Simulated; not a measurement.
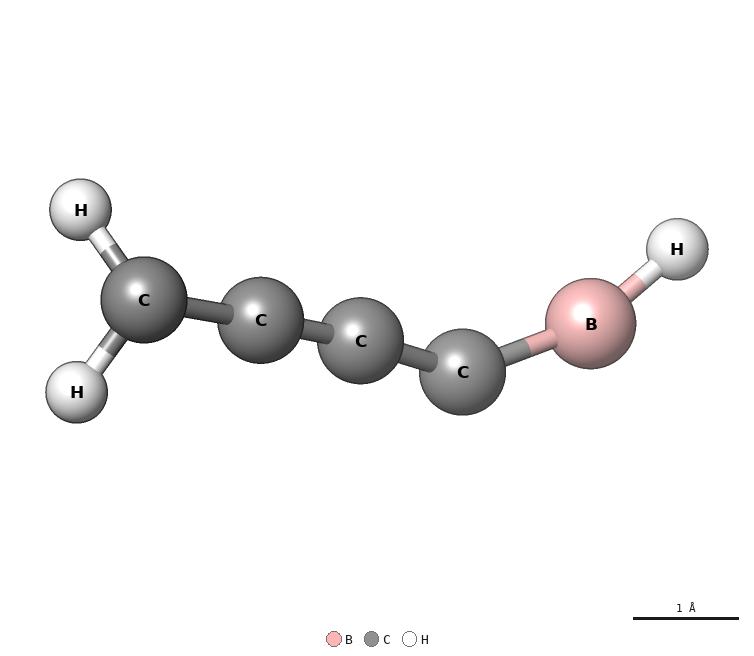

The picture shows the input geometry.

Input file:

```yaml
crystal:
  periodic: [false, false, false]
  atoms:
    - {symbol: B, position_ang: [-3.034361, -2.172317, -0.202243]}
    - {symbol: C, position_ang: [-1.897428, -1.442693, -0.659562]}
    - {symbol: C, position_ang: [-0.893789, -0.675732, -0.278635]}
    - {symbol: C, position_ang: [0.074572, 0.045909, -0.015141]}
    - {symbol: C, position_ang: [1.201371, 0.888523, 0.258569]}
    - {symbol: H, position_ang: [-3.744276, -2.753489, 0.491126]}
    - {symbol: H, position_ang: [1.936592, 0.405299, 0.908953]}
    - {symbol: H, position_ang: [1.705144, 1.097467, -0.694476]}
basis:
  gaussian: {orbitals: def2-SVP}
hamiltonian: {xc: pbe, dispersion: d4}
relax: {f_tol: 0.03, max_steps: 250}
```

It was started with:

```sh
dft run in.yaml --threads 2 --pin off --events-out ev --progress --plain --max-ram 4352MiB
```

Output (its end):

```
mean field -4858.52881106 eV, -178.5476405772 hartree, gradient 2.9e-5 eV, S^2 0.000000; 2 other end points of the search recorded, 0 dependent functions left out
the calculation of the forces begins
reference -4858.52884513 eV, -178.5476418293 hartree; 16, 16 occupied and 69, 69 virtual orbitals, 960 factors
Total energy: -4858.66759400 eV, -178.5527407562 hartree
Atom 0 at    -3.088221    -2.201384    -0.079721 Å, force     0.006646     0.008838     0.005293 eV/Å
Atom 1 at    -1.929078    -1.459286    -0.061636 Å, force    -0.009845    -0.002632    -0.009949 eV/Å
Atom 2 at    -0.834059    -0.749368    -0.041707 Å, force    -0.005816    -0.000794     0.009408 eV/Å
Atom 3 at     0.243126    -0.044941    -0.018703 Å, force     0.011992    -0.002700     0.000054 eV/Å
Atom 4 at     1.358196     0.680772     0.019981 Å, force    -0.005006     0.029512     0.016400 eV/Å
Atom 5 at    -4.093428    -2.840430    -0.091277 Å, force     0.005393    -0.003470    -0.004214 eV/Å
Atom 6 at     2.063770     0.621246     0.872021 Å, force    -0.003192    -0.006128    -0.022993 eV/Å
Atom 7 at     1.627519     1.386357    -0.790366 Å, force    -0.000172    -0.022626     0.006003 eV/Å
Dipole moment:     0.206165     0.136178     0.009311 e Å
```

Run time: the run behind this (8 atoms in its input) took 11 s of wall time on 2 threads of Arm Neoverse V1. The host was shared, so the time is rough. The program was a development build.
